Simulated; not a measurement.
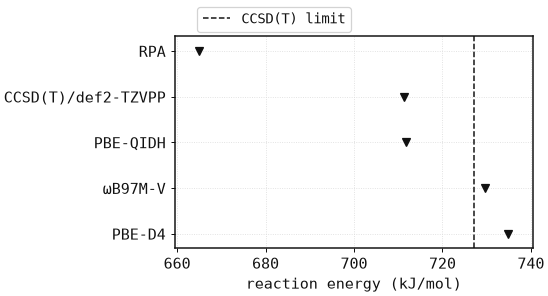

Electronic reaction energy of BH₂F (BF) → BH₂ ([BH2]) [doublet] + F ([F]) [doublet] (SMILES in brackets) at several levels (functionals in def2-TZVPP unless a basis is named), isolated molecules at PBE0-D4 triple-zeta geometries, minima by their frequencies, no zero-point or thermal terms. The line is frozen-core CCSD(T) at the basis limit (scheme: direct). RPA and PBE-QIDH hold a correlation term that converges slowly with the basis, so part of the distance to the limit is basis error. No dispersion term is added to PBE-QIDH. The distance of CCSD(T)/def2-TZVPP to the limit includes basis error. The limit lies 15.8 kJ/mol from CCSD(T)/def2-TZVPP, so the line itself is uncertain by a part of that.

Question: Which level comes closest to the line (CCSD(T) limit), and which misses most?

Answer: Closest ωB97M-V (729.6 kJ/mol), against 727.2 kJ/mol; farthest RPA (665.0 kJ/mol).

Question: Give the values.

Answer:
```
             level  kJ/mol  less CCSD(T) limit
               RPA   665.0               −62.2
CCSD(T)/def2-TZVPP   711.4               −15.8
          PBE-QIDH   711.7               −15.5
           ωB97M-V   729.6                 2.4
            PBE-D4   734.9                 7.7
     CCSD(T) limit   727.2                 0.0
```
